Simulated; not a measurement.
## Energy and gradient calculation of C6H12

System: C6H12.
Method: BLYP/6-311++G(3df,3pd), RKS, dispersion D3(BJ)-ATM.

Some settings of this run were made unusual or wrong on purpose. Figures and captions count atoms from 1; the log counts them from 0 in places.

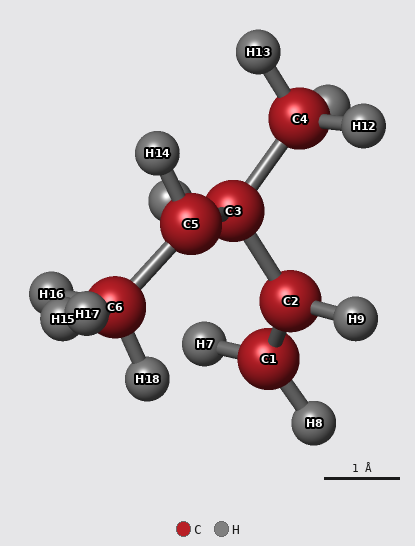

Fig. 1: The structure as given in the input (ball-and-stick view, seen at a tilt; atoms are numbered from 1 in the order of the input). Bond lengths as drawn: C–C 1.33 to 1.53 Å, C–H 0.78 to 1.10 Å and H–H 0.52 Å.

**The input**
```yaml
crystal:
  periodic: [false, false, false]
  atoms:
    - {symbol: C, position_ang: [-1.315800, 1.817470, -0.694280]}
    - {symbol: C, position_ang: [-0.840960, 0.980370, 0.216650]}
    - {symbol: C, position_ang: [-0.391010, -0.422800, -0.038270]}
    - {symbol: C, position_ang: [-1.240690, -1.404020, 0.763640]}
    - {symbol: C, position_ang: [1.092980, -0.596620, 0.296430]}
    - {symbol: C, position_ang: [2.020100, 0.230750, -0.575050]}
    - {symbol: H, position_ang: [-1.407880, 1.524930, -1.736020]}
    - {symbol: H, position_ang: [-1.631100, 2.821870, -0.435860]}
    - {symbol: H, position_ang: [-0.763320, 1.313470, 1.252510]}
    - {symbol: H, position_ang: [-0.526320, -0.633760, -1.106880]}
    - {symbol: H, position_ang: [-2.298220, -1.313410, 0.507490]}
    - {symbol: H, position_ang: [-1.139200, -1.216750, 1.837070]}
    - {symbol: H, position_ang: [-0.927980, -2.434320, 0.574710]}
    - {symbol: H, position_ang: [1.345170, -1.658490, 0.200800]}
    - {symbol: H, position_ang: [2.205100, 0.265780, -1.330080]}
    - {symbol: H, position_ang: [1.905100, -0.034220, -1.630080]}
    - {symbol: H, position_ang: [3.066080, 0.070280, -0.304280]}
    - {symbol: H, position_ang: [1.806590, 1.297830, -0.481200]}
basis:
  gaussian: {orbitals: 6-311++G_3df_3pd_.json}
total_charge: 0
hamiltonian: {xc: {name: BLYP}, dispersion: d3bjatm}
output: {forces: true}
```

Hardware: 4 threads of Arm Neoverse V2, 128 GiB of memory available, shared host.

Launched with:
```bash
dft run run.yaml --threads 4 --pin off --max-ram 12180MiB --events-out events.jsonl --progress --plain --runs-dir runs
```

**Output**
```
Functional definition: BLYP
  name "BLYP"
  parameter beta = 0.0042
  parameter a = 0.04918
  parameter b = 0.132
  parameter c = 0.2533
  parameter d = 0.349
  exchange = b88_x(beta = beta)
  correlation = lyp_c(a = a, b = b, c = c, d = d)
1878 factors; their error is unknown
mean field evaluation 1: about -6370.7674 eV, gradient 1.1e2 eV
mean field evaluation 2: about -6081.6393 eV, gradient 2.8e2 eV
mean field evaluation 4: about -6399.9771 eV, gradient 3.5e1 eV
mean field evaluation 8: about -6402.8371 eV, gradient 5.9e-1 eV
mean field evaluation 16: about -6402.7898 eV, gradient 1.0e-3 eV
mean field -6402.78976070 eV, -235.2981837388 hartree, gradient 4.2e-5 eV, S^2 0.000000; 1 other end points of the search recorded, 0 dependent functions left out
the calculation of the forces begins
reference -6402.79027238 eV, -235.2982025429 hartree; 24, 24 occupied and 426, 426 virtual orbitals, 1878 factors
Total energy: -6403.61309839 eV, -235.3284408409 hartree
Atom 0 at    -1.315800     1.817470    -0.694280 Å, force    -0.088419     0.482215    -0.451032 eV/Å
Atom 1 at    -0.840960     0.980370     0.216650 Å, force     0.040781    -0.183298     0.498704 eV/Å
Atom 2 at    -0.391010    -0.422800    -0.038270 Å, force     0.755338     0.212470     0.025311 eV/Å
Atom 3 at    -1.240690    -1.404020     0.763640 Å, force    -0.166397    -0.201561     0.179341 eV/Å
Atom 4 at     1.092980    -0.596620     0.296430 Å, force     0.303524    -0.005658    -0.293380 eV/Å
Atom 5 at     2.020100     0.230750    -0.575050 Å, force    -6.957466    -0.977465    31.869211 eV/Å
Atom 6 at    -1.407880     1.524930    -1.736020 Å, force    -0.059045    -0.031645    -0.162466 eV/Å
Atom 7 at    -1.631100     2.821870    -0.435860 Å, force    -0.052110     0.153785    -0.007516 eV/Å
Atom 8 at    -0.763320     1.313470     1.252510 Å, force     0.048362    -0.060570     0.092847 eV/Å
Atom 9 at    -0.526320    -0.633760    -1.106880 Å, force    -0.503294    -0.060240    -0.584972 eV/Å
Atom 10 at    -2.298220    -1.313410     0.507490 Å, force    -0.155998     0.000194    -0.084924 eV/Å
Atom 11 at    -1.139200    -1.216750     1.837070 Å, force     0.089409     0.032690     0.084908 eV/Å
Atom 12 at    -0.927980    -2.434320     0.574710 Å, force     0.054862    -0.128596    -0.020958 eV/Å
Atom 13 at     1.345170    -1.658490     0.200800 Å, force     0.248620    -0.057273     0.174472 eV/Å
Atom 14 at     2.205100     0.265780    -1.330080 Å, force    18.678997    12.910563   -18.355296 eV/Å
Atom 15 at     1.905100    -0.034220    -1.630080 Å, force   -12.080233   -12.020810   -13.037493 eV/Å
Atom 16 at     3.066080     0.070280    -0.304280 Å, force     0.101291    -0.222941     0.162935 eV/Å
Atom 17 at     1.806590     1.297830    -0.481200 Å, force    -0.258221     0.158140    -0.089691 eV/Å
Dipole moment:     0.629018     0.203328    -0.823089 e Å
```

**Outcome**

- outcome: converged
- total energy: −235.328441 hartree
- SCF energy: −235.298203 hartree
- dispersion energy: −0.030238 hartree
- basis functions: 450
- largest force: 32.634 eV/Å
- SCF solution under orbital rotations: stable
- dipole moment: 5.07 D
- wall time: 8.7 s (CPU time 32 s)
- peak memory: 1 GiB

**What went wrong**

Some settings of this run were drawn to be unusual or wrong (geometry set to overlapping atoms (from PBE0-D4/def2-TZVP)). It converged; results that depend on the unusual settings are not reference values.
